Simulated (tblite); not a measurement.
# Run report: C$_{6}$H$_{8}$BFSi, geometry relaxation (part 1 of 2)

- system: C$_{6}$H$_{8}$BFSi, SMILES FB[SiH2]c1ccccc1
- method: GFN2-xTB geometry optimisation, gas phase (tblite 0.8.0)

It belongs to a series of runs on one base structure; here: H on Si replaced by Ph.

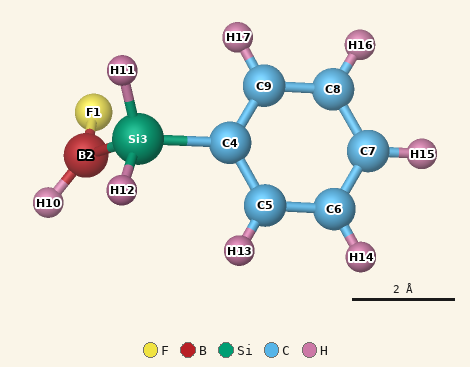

**Figure 1.** The starting structure (ball-and-stick view, seen at a tilt; atoms are numbered from 1 in the order of the input). Bond lengths as drawn: B–F 1.44 Å, B–H 1.19 Å, B–Si 1.92 Å, C–C 1.39 to 1.41 Å, C–H 1.08 to 1.09 Å, C–Si 1.85 Å and H–Si 1.47 Å.

### Input file
```
{"job": {"kind": "relax", "xc": "GFN2-xTB", "basis": "xTB"}, "charge": 0, "multiplicity": 1}
F      2.774900     1.569800     1.433700
B      2.985700     0.433700     0.571800
Si     1.861200     0.130600    -0.956600
C      0.100700    -0.028200    -0.405500
C     -0.418300    -1.301700    -0.077800
C     -1.738500    -1.424300     0.368800
C     -2.530300    -0.282500     0.522600
C     -2.005700     0.982600     0.232200
C     -0.691000     1.101600    -0.227800
H      3.848200    -0.338700     0.838600
H      1.963500     1.274900    -1.880200
H      2.268200    -1.096300    -1.650800
H      0.188500    -2.186200    -0.185100
H     -2.130100    -2.401700     0.605000
H     -3.552300    -0.373800     0.882800
H     -2.630800     1.860000     0.365600
H     -0.300900     2.092200    -0.447300
```

The first line tells a small driver script what to run in tblite; the rest is the geometry in Å.

Machine: 1 CPU thread, shared host.

Launched with:
```bash
OMP_NUM_THREADS=1 python <driver script> task.json out
```

### What the program printed
```
step      E/eV     max force
  0    -669.65779    3.233
  1    -669.90842    1.513
  2    -669.94778    1.577
  3    -669.97494    0.582
  4    -669.99527    0.497
  5    -670.01373    0.439
  6    -670.02349    0.356
  7    -670.03243    0.255
  8    -670.03826    0.218
  9    -670.04278    0.227
 10    -670.04521    0.192
 11    -670.04671    0.103
 12    -670.04771    0.094
 13    -670.04851    0.090
 14    -670.04911    0.083
 15    -670.04945    0.044
 16    -670.04962    0.029
 17    -670.04977    0.036
 18    -670.04994    0.040
 19    -670.05006    0.027
 20    -670.05015    0.020
 21    -670.05023    0.022
 22    -670.05031    0.028
 23    -670.05038    0.020
 24    -670.05042    0.017
 25    -670.05046    0.018
 26    -670.05051    0.028
 27    -670.05056    0.027
 28    -670.05060    0.016
 29    -670.05063    0.015
 30    -670.05065    0.016
 31    -670.05068    0.022
 32    -670.05072    0.019
 33    -670.05075    0.017
 34    -670.05078    0.014
 35    -670.05082    0.024
 36    -670.05087    0.030
 37    -670.05093    0.025
 38    -670.05099    0.016
 39    -670.05105    0.018
 40    -670.05110    0.021
 41    -670.05113    0.017
 42    -670.05117    0.014
 43    -670.05121    0.023
 44    -670.05128    0.037
 45    -670.05141    0.048
 46    -670.05157    0.045
 47    -670.05172    0.026
 48    -670.05183    0.022
 49    -670.05193    0.034
 50    -670.05206    0.044
 51    -670.05222    0.036
 52    -670.05228    0.055
 53    -670.05242    0.045
 54    -670.05252    0.027
 55    -670.05279    0.026
 56    -670.05289    0.027
 57    -670.05302    0.030
 58    -670.05314    0.030
 59    -670.05331    0.031
 60    -670.05348    0.053
 61    -670.05364    0.061
 62    -670.05386    0.036
 63    -670.05408    0.026
 64    -670.05422    0.026
 65    -670.05445    0.040
 66    -670.05463    0.028
 67    -670.05482    0.036
 68    -670.05497    0.053
 69    -670.05515    0.030
 70    -670.05539    0.040
 71    -670.05570    0.030
 72    -670.05582    0.037
 73    -670.05597    0.027
 74    -670.05605    0.027
 75    -670.05615    0.026
 76    -670.05624    0.027
 77    -670.05636    0.020
 78    -670.05643    0.023
 79    -670.05649    0.024
 80    -670.05654    0.024
 81    -670.05660    0.029
 82    -670.05668    0.030
 83    -670.05678    0.025
 84    -670.05687    0.027
 85    -670.05696    0.024
 86    -670.05703    0.026
 87    -670.05715    0.045
 88    -670.05731    0.069
 89    -670.05753    0.075
 90    -670.05717    0.201
 91    -670.05789    0.038
 92    -670.05808    0.031
 93    -670.05814    0.097
 94    -670.05839    0.030
 95    -670.05846    0.019
 96    -670.05851    0.038
 97    -670.05856    0.018
 98    -670.05861    0.013
 99    -670.05866    0.011
100    -670.05869    0.010
101    -670.05870    0.012
102    -670.05871    0.011
103    -670.05873    0.009
```

### Trajectory as extended XYZ (Å, eV, eV/Å), 28 of the 104 frames kept, from step=0 to step=103
```
17
Properties=species:S:1:pos:R:3:forces:R:3 step=0 energy=-669.65779
F     2.7749    1.5698    1.4337    0.6620  -2.6030  -1.7990
B     2.9857    0.4337    0.5718    0.1410   1.9770   2.2280
Si    1.8612    0.1306   -0.9566    0.5270   0.3480  -0.6520
C     0.1007   -0.0282   -0.4055   -0.9270  -0.8030   0.3980
C    -0.4183   -1.3017   -0.0778   -0.8040   0.8980   0.0510
C    -1.7385   -1.4243    0.3688    0.4810   0.6130  -0.1440
C    -2.5303   -0.2825    0.5226    0.4030   0.1330  -0.1080
C    -2.0057    0.9826    0.2322    0.1750  -0.5810  -0.0180
C    -0.6910    1.1016   -0.2278   -0.7380  -0.0770   0.2130
H     3.8482   -0.3387    0.8386   -0.1240   0.5850   0.3820
H     1.9635    1.2749   -1.8802   -0.0900  -0.0920  -0.1890
H     2.2682   -1.0963   -1.6508   -0.0830  -0.0540  -0.1870
H     0.1885   -2.1862   -0.1851    0.0690   0.0320  -0.0520
H    -2.1301   -2.4017    0.6050   -0.0690   0.0070   0.0150
H    -3.5523   -0.3738    0.8828    0.2310   0.0080  -0.1060
H    -2.6308    1.8600    0.3656    0.1610  -0.1260  -0.0360
H    -0.3009    2.0922   -0.4473   -0.0160  -0.2670   0.0060
17
Properties=species:S:1:pos:R:3:forces:R:3 step=4 energy=-669.99527
F     2.8047    1.4990    1.3977    0.1800  -0.2530  -0.0390
B     2.9921    0.4569    0.6090   -0.0210   0.0780   0.0490
Si    1.8790    0.1454   -0.9649   -0.0330   0.0170  -0.1080
C     0.0853   -0.0377   -0.3999    0.0340   0.0680  -0.0250
C    -0.4378   -1.2868   -0.0794    0.0550   0.0250  -0.0510
C    -1.7370   -1.4123    0.3713   -0.0610   0.0350   0.0260
C    -2.5239   -0.2818    0.5231   -0.0320  -0.0530   0.0360
C    -2.0089    0.9703    0.2338   -0.0140   0.0140  -0.0040
C    -0.7107    1.0925   -0.2231    0.0400  -0.1160  -0.0240
H     3.8470   -0.2990    0.8743    0.2420   0.1230   0.4160
H     1.9566    1.2746   -1.9004   -0.0750  -0.0220  -0.1910
H     2.2624   -1.0963   -1.6626   -0.0820   0.0840  -0.0940
H     0.1818   -2.1700   -0.1872   -0.0590   0.0930  -0.0310
H    -2.1313   -2.3911    0.6042   -0.0500   0.0210   0.0210
H    -3.5389   -0.3739    0.8766   -0.0670  -0.0230   0.0180
H    -2.6222    1.8505    0.3639   -0.0150  -0.0010   0.0060
H    -0.3052    2.0718   -0.4461   -0.0430  -0.0890  -0.0040
17
Properties=species:S:1:pos:R:3:forces:R:3 step=8 energy=-670.03826
F     2.8361    1.4691    1.4044   -0.1110   0.1740   0.0490
B     3.0107    0.4390    0.6101    0.1980  -0.0790   0.0440
Si    1.8820    0.1554   -0.9828    0.1040   0.0200   0.1050
C     0.0906   -0.0357   -0.4053   -0.0460  -0.0180   0.0010
C    -0.4425   -1.2787   -0.0854   -0.0260  -0.0530   0.0250
C    -1.7406   -1.4077    0.3740   -0.0080  -0.0140  -0.0130
C    -2.5325   -0.2835    0.5302   -0.0330   0.0170  -0.0050
C    -2.0140    0.9655    0.2348   -0.0180   0.0000   0.0090
C    -0.7157    1.0807   -0.2249   -0.0400   0.0790   0.0050
H     3.8895   -0.2633    0.9627    0.0330  -0.0800   0.0030
H     1.9383    1.2688   -1.9454   -0.0490  -0.0460  -0.0500
H     2.2439   -1.0815   -1.6893   -0.0370  -0.0090  -0.1200
H     0.1737   -2.1566   -0.1961    0.0350  -0.1090  -0.0390
H    -2.1401   -2.3843    0.6081    0.0200  -0.0080   0.0030
H    -3.5499   -0.3791    0.8796   -0.0120  -0.0070   0.0210
H    -2.6227    1.8485    0.3643   -0.0090   0.0120  -0.0040
H    -0.3137    2.0555   -0.4486    0.0000   0.1200  -0.0350
17
Properties=species:S:1:pos:R:3:forces:R:3 step=11 energy=-670.04671
F     2.8316    1.4757    1.4062   -0.0030  -0.0150  -0.0350
B     3.0329    0.4377    0.6208   -0.0040   0.0180  -0.0200
Si    1.8906    0.1571   -0.9781    0.0390  -0.0270   0.0910
C     0.0888   -0.0354   -0.4060    0.0280   0.0160   0.0360
C    -0.4426   -1.2826   -0.0853   -0.0020   0.0320  -0.0210
C    -1.7429   -1.4080    0.3729    0.0030  -0.0010  -0.0030
C    -2.5372   -0.2834    0.5311    0.0400   0.0030  -0.0150
C    -2.0167    0.9664    0.2353   -0.0050  -0.0010  -0.0100
C    -0.7176    1.0855   -0.2260    0.0010  -0.0180  -0.0040
H     3.9071   -0.2685    0.9842   -0.0170   0.0110   0.0020
H     1.9285    1.2604   -1.9592   -0.0230  -0.0650   0.0390
H     2.2347   -1.0766   -1.7082   -0.0280   0.0390  -0.0410
H     0.1743   -2.1650   -0.2024   -0.0560   0.0380  -0.0050
H    -2.1407   -2.3853    0.6097    0.0110   0.0070  -0.0060
H    -3.5557   -0.3811    0.8837    0.0690   0.0090  -0.0110
H    -2.6254    1.8504    0.3643   -0.0060  -0.0090  -0.0020
H    -0.3167    2.0650   -0.4530   -0.0460  -0.0350   0.0040
17
Properties=species:S:1:pos:R:3:forces:R:3 step=15 energy=-670.04945
F     2.8300    1.4773    1.4024    0.0150   0.0160  -0.0030
B     3.0403    0.4383    0.6221   -0.0110  -0.0140   0.0080
Si    1.8964    0.1526   -0.9667   -0.0310  -0.0200  -0.0240
C     0.0927   -0.0330   -0.4001   -0.0050  -0.0080   0.0160
C    -0.4433   -1.2794   -0.0875    0.0150  -0.0020   0.0090
C    -1.7420   -1.4077    0.3710   -0.0030  -0.0010  -0.0060
C    -2.5338   -0.2832    0.5298   -0.0060   0.0120   0.0060
C    -2.0171    0.9667    0.2331    0.0000  -0.0130  -0.0040
C    -0.7180    1.0848   -0.2262    0.0120   0.0210   0.0070
H     3.9105   -0.2680    0.9921    0.0050   0.0140   0.0090
H     1.9216    1.2467   -1.9557   -0.0060  -0.0050   0.0320
H     2.2272   -1.0688   -1.7206   -0.0070  -0.0060  -0.0120
H     0.1674   -2.1632   -0.2060    0.0180  -0.0130  -0.0160
H    -2.1390   -2.3848    0.6089    0.0100   0.0050  -0.0150
H    -3.5490   -0.3805    0.8845   -0.0180   0.0000   0.0170
H    -2.6273    1.8495    0.3636    0.0010  -0.0080  -0.0140
H    -0.3238    2.0646   -0.4545    0.0110   0.0220  -0.0100
17
Properties=species:S:1:pos:R:3:forces:R:3 step=19 energy=-670.05006
F     2.8328    1.4800    1.3996    0.0030   0.0040  -0.0180
B     3.0391    0.4365    0.6238   -0.0020  -0.0010   0.0040
Si    1.8938    0.1475   -0.9656    0.0210  -0.0030   0.0160
C     0.0929   -0.0324   -0.3960   -0.0010   0.0020  -0.0050
C    -0.4420   -1.2796   -0.0862   -0.0030   0.0030  -0.0030
C    -1.7416   -1.4071    0.3698   -0.0050  -0.0070   0.0120
C    -2.5338   -0.2828    0.5307    0.0080  -0.0020  -0.0010
C    -2.0165    0.9664    0.2319   -0.0050   0.0050   0.0110
C    -0.7165    1.0871   -0.2248   -0.0030  -0.0080   0.0000
H     3.9123   -0.2651    0.9956    0.0020   0.0010   0.0030
H     1.9186    1.2435   -1.9491   -0.0020   0.0240   0.0040
H     2.2238   -1.0690   -1.7266   -0.0060  -0.0170  -0.0060
H     0.1684   -2.1640   -0.2098   -0.0020   0.0140  -0.0010
H    -2.1372   -2.3846    0.6055   -0.0090  -0.0130  -0.0070
H    -3.5493   -0.3801    0.8874    0.0110   0.0030  -0.0010
H    -2.6279    1.8480    0.3603   -0.0090   0.0100  -0.0110
H    -0.3237    2.0677   -0.4564    0.0030  -0.0160   0.0040
17
Properties=species:S:1:pos:R:3:forces:R:3 step=23 energy=-670.05038
F     2.8351    1.4834    1.3943   -0.0030   0.0100  -0.0090
B     3.0387    0.4346    0.6253    0.0150   0.0030  -0.0070
Si    1.8952    0.1440   -0.9640   -0.0110   0.0060  -0.0160
C     0.0931   -0.0322   -0.3946    0.0010  -0.0050  -0.0020
C    -0.4425   -1.2792   -0.0859    0.0000  -0.0020  -0.0030
C    -1.7416   -1.4080    0.3710   -0.0010   0.0040  -0.0060
C    -2.5328   -0.2828    0.5317    0.0000   0.0000   0.0060
C    -2.0167    0.9670    0.2328    0.0010  -0.0050  -0.0050
C    -0.7166    1.0871   -0.2238    0.0030  -0.0020  -0.0020
H     3.9137   -0.2632    0.9988    0.0030  -0.0100   0.0090
H     1.9166    1.2463   -1.9432    0.0050   0.0000   0.0160
H     2.2203   -1.0721   -1.7305   -0.0070   0.0090   0.0110
H     0.1688   -2.1620   -0.2123    0.0000  -0.0070   0.0020
H    -2.1383   -2.3867    0.6020   -0.0040   0.0060   0.0000
H    -3.5476   -0.3794    0.8891   -0.0060  -0.0020   0.0010
H    -2.6299    1.8488    0.3559    0.0030  -0.0060  -0.0010
H    -0.3227    2.0665   -0.4566    0.0020   0.0000   0.0030
17
Properties=species:S:1:pos:R:3:forces:R:3 step=27 energy=-670.05056
F     2.8362    1.4873    1.3878    0.0130  -0.0040  -0.0100
B     3.0419    0.4345    0.6241   -0.0050  -0.0010  -0.0060
Si    1.8948    0.1434   -0.9642    0.0090   0.0010   0.0250
C     0.0932   -0.0331   -0.3944   -0.0020   0.0010   0.0040
C    -0.4429   -1.2799   -0.0865    0.0010  -0.0060   0.0000
C    -1.7420   -1.4081    0.3707   -0.0040   0.0010  -0.0010
C    -2.5326   -0.2828    0.5334   -0.0020  -0.0050  -0.0120
C    -2.0165    0.9665    0.2324   -0.0020   0.0010   0.0000
C    -0.7162    1.0863   -0.2237    0.0020  -0.0010  -0.0010
H     3.9150   -0.2643    1.0028   -0.0100   0.0080   0.0020
H     1.9169    1.2496   -1.9368    0.0040   0.0120  -0.0080
H     2.2164   -1.0724   -1.7305    0.0000  -0.0010  -0.0040
H     0.1687   -2.1625   -0.2130   -0.0060  -0.0080   0.0010
H    -2.1402   -2.3865    0.6000    0.0000   0.0010   0.0040
H    -3.5478   -0.3794    0.8904    0.0010   0.0000   0.0010
H    -2.6304    1.8479    0.3532    0.0040  -0.0010   0.0050
H    -0.3216    2.0656   -0.4557   -0.0010   0.0010   0.0010
17
Properties=species:S:1:pos:R:3:forces:R:3 step=31 energy=-670.05068
F     2.8398    1.4901    1.3818    0.0090   0.0170   0.0040
B     3.0432    0.4340    0.6228    0.0000   0.0010   0.0090
Si    1.8954    0.1434   -0.9621   -0.0070   0.0020  -0.0210
C     0.0934   -0.0339   -0.3934    0.0000  -0.0030   0.0000
C    -0.4433   -1.2810   -0.0868   -0.0030   0.0010   0.0020
C    -1.7427   -1.4085    0.3700   -0.0020  -0.0020  -0.0030
C    -2.5331   -0.2831    0.5322    0.0000   0.0010  -0.0010
C    -2.0165    0.9660    0.2318   -0.0020   0.0000  -0.0020
C    -0.7159    1.0856   -0.2236    0.0000  -0.0010   0.0020
H     3.9141   -0.2638    1.0059    0.0030  -0.0080   0.0010
H     1.9180    1.2530   -1.9330    0.0020  -0.0080   0.0050
H     2.2138   -1.0721   -1.7309    0.0020   0.0050  -0.0020
H     0.1672   -2.1645   -0.2133   -0.0030  -0.0020   0.0010
H    -2.1415   -2.3864    0.5997    0.0000  -0.0040   0.0030
H    -3.5476   -0.3794    0.8913   -0.0010   0.0000  -0.0050
H    -2.6301    1.8475    0.3526    0.0010   0.0030   0.0050
H    -0.3212    2.0650   -0.4550    0.0000  -0.0020   0.0010
17
Properties=species:S:1:pos:R:3:forces:R:3 step=34 energy=-670.05078
F     2.8458    1.4957    1.3764    0.0100   0.0070   0.0010
B     3.0440    0.4341    0.6232    0.0010   0.0070   0.0010
Si    1.8953    0.1437   -0.9623   -0.0040  -0.0030   0.0110
C     0.0936   -0.0351   -0.3924   -0.0090  -0.0020  -0.0070
C    -0.4440   -1.2823   -0.0868   -0.0050   0.0000  -0.0010
C    -1.7439   -1.4094    0.3689   -0.0020   0.0040   0.0020
C    -2.5340   -0.2836    0.5302    0.0020   0.0010   0.0140
C    -2.0168    0.9658    0.2311    0.0000  -0.0040   0.0010
C    -0.7157    1.0847   -0.2232   -0.0030  -0.0030   0.0020
H     3.9133   -0.2646    1.0089   -0.0050  -0.0050   0.0000
H     1.9196    1.2556   -1.9295   -0.0010  -0.0030  -0.0040
H     2.2120   -1.0709   -1.7321    0.0070   0.0000  -0.0080
H     0.1649   -2.1671   -0.2132    0.0030   0.0080   0.0010
H    -2.1428   -2.3872    0.6004    0.0030   0.0060  -0.0040
H    -3.5479   -0.3794    0.8912   -0.0030   0.0000  -0.0110
H    -2.6296    1.8480    0.3533    0.0040  -0.0070   0.0000
H    -0.3209    2.0643   -0.4541    0.0020  -0.0060   0.0020
17
Properties=species:S:1:pos:R:3:forces:R:3 step=38 energy=-670.05099
F     2.8614    1.5087    1.3666    0.0090  -0.0090  -0.0080
B     3.0456    0.4364    0.6246    0.0010   0.0010  -0.0080
Si    1.8941    0.1431   -0.9600    0.0120   0.0000   0.0050
C     0.0919   -0.0381   -0.3928    0.0090   0.0030  -0.0030
C    -0.4467   -1.2845   -0.0873    0.0060   0.0000  -0.0040
C    -1.7467   -1.4103    0.3678    0.0040  -0.0030   0.0110
C    -2.5355   -0.2841    0.5301   -0.0080  -0.0030  -0.0060
C    -2.0173    0.9643    0.2306    0.0030   0.0040   0.0150
C    -0.7160    1.0821   -0.2221    0.0020   0.0020  -0.0060
H     3.9093   -0.2678    1.0143   -0.0140   0.0030   0.0020
H     1.9222    1.2588   -1.9238   -0.0090  -0.0100   0.0010
H     2.2113   -1.0680   -1.7367    0.0060   0.0090   0.0070
H     0.1613   -2.1696   -0.2126    0.0090  -0.0020  -0.0030
H    -2.1447   -2.3876    0.6005   -0.0100  -0.0080  -0.0040
H    -3.5502   -0.3796    0.8875   -0.0150   0.0000   0.0030
H    -2.6276    1.8473    0.3550   -0.0100   0.0050  -0.0020
H    -0.3196    2.0610   -0.4516    0.0040   0.0070  -0.0010
17
Properties=species:S:1:pos:R:3:forces:R:3 step=42 energy=-670.05117
F     2.8771    1.5195    1.3560    0.0010   0.0040  -0.0050
B     3.0477    0.4384    0.6241    0.0030  -0.0030  -0.0010
Si    1.8948    0.1426   -0.9574   -0.0070   0.0030  -0.0040
C     0.0915   -0.0402   -0.3931   -0.0040   0.0020   0.0100
C    -0.4483   -1.2864   -0.0879    0.0000   0.0010   0.0080
C    -1.7485   -1.4115    0.3682   -0.0020   0.0000  -0.0070
C    -2.5379   -0.2851    0.5294    0.0060   0.0010   0.0000
C    -2.0173    0.9634    0.2325   -0.0030  -0.0010  -0.0060
C    -0.7160    1.0804   -0.2216   -0.0010   0.0030   0.0100
H     3.9035   -0.2707    1.0202    0.0000  -0.0120   0.0050
H     1.9224    1.2600   -1.9184   -0.0100   0.0020  -0.0080
H     2.2120   -1.0640   -1.7395    0.0110  -0.0050   0.0070
H     0.1598   -2.1719   -0.2128    0.0000   0.0040  -0.0020
H    -2.1481   -2.3890    0.5995    0.0000   0.0030  -0.0050
H    -3.5542   -0.3797    0.8847    0.0110   0.0000  -0.0010
H    -2.6276    1.8471    0.3558   -0.0010  -0.0040   0.0000
H    -0.3178    2.0592   -0.4495   -0.0050   0.0000   0.0000
17
Properties=species:S:1:pos:R:3:forces:R:3 step=46 energy=-670.05157
F     2.9124    1.5428    1.3294    0.0100  -0.0190  -0.0160
B     3.0540    0.4409    0.6216   -0.0100   0.0080   0.0150
Si    1.8931    0.1443   -0.9552    0.0060  -0.0110   0.0430
C     0.0903   -0.0428   -0.3874    0.0080   0.0080   0.0090
C    -0.4503   -1.2895   -0.0847    0.0030   0.0040  -0.0160
C    -1.7525   -1.4146    0.3661    0.0020   0.0090  -0.0050
C    -2.5405   -0.2869    0.5266    0.0050  -0.0010   0.0100
C    -2.0187    0.9622    0.2350    0.0010   0.0000  -0.0110
C    -0.7162    1.0790   -0.2155    0.0060  -0.0070  -0.0070
H     3.8884   -0.2845    1.0359   -0.0150   0.0040  -0.0030
H     1.9139    1.2617   -1.9131   -0.0120   0.0290  -0.0320
H     2.2223   -1.0575   -1.7383   -0.0040  -0.0220  -0.0030
H     0.1584   -2.1742   -0.2145   -0.0110   0.0060   0.0120
H    -2.1568   -2.3913    0.5935    0.0150   0.0070  -0.0090
H    -3.5578   -0.3803    0.8782   -0.0010  -0.0070   0.0010
H    -2.6299    1.8453    0.3575    0.0040  -0.0040   0.0010
H    -0.3170    2.0573   -0.4451   -0.0080  -0.0040   0.0110
17
Properties=species:S:1:pos:R:3:forces:R:3 step=50 energy=-670.05206
F     2.9630    1.5725    1.2919    0.0060   0.0010   0.0040
B     3.0598    0.4438    0.6209    0.0010   0.0080   0.0070
Si    1.8928    0.1457   -0.9485    0.0060   0.0150  -0.0410
C     0.0910   -0.0458   -0.3789    0.0030   0.0010  -0.0160
C    -0.4533   -1.2924   -0.0841    0.0030   0.0040   0.0010
C    -1.7572   -1.4168    0.3620    0.0040   0.0020  -0.0040
C    -2.5441   -0.2891    0.5243   -0.0060   0.0010  -0.0040
C    -2.0202    0.9596    0.2359   -0.0010  -0.0020   0.0040
C    -0.7160    1.0756   -0.2092   -0.0030   0.0060   0.0000
H     3.8658   -0.2994    1.0574   -0.0070  -0.0070   0.0060
H     1.9019    1.2677   -1.9079   -0.0080  -0.0270   0.0170
H     2.2312   -1.0520   -1.7376   -0.0230   0.0010   0.0150
H     0.1535   -2.1776   -0.2139    0.0030  -0.0090   0.0070
H    -2.1644   -2.3931    0.5842    0.0160  -0.0060  -0.0070
H    -3.5631   -0.3827    0.8706   -0.0010  -0.0050   0.0070
H    -2.6311    1.8425    0.3595    0.0040   0.0060  -0.0050
H    -0.3166    2.0538   -0.4365    0.0040   0.0110   0.0090
```

Time and hardware: the GFN2-xTB geometry optimisation behind this (17 atoms in its input) took 3.4 s of wall time on one thread of Intel Xeon at 2.5 GHz, with a peak memory of 0.18 GiB. The machine was shared with other jobs, which can slow a run.
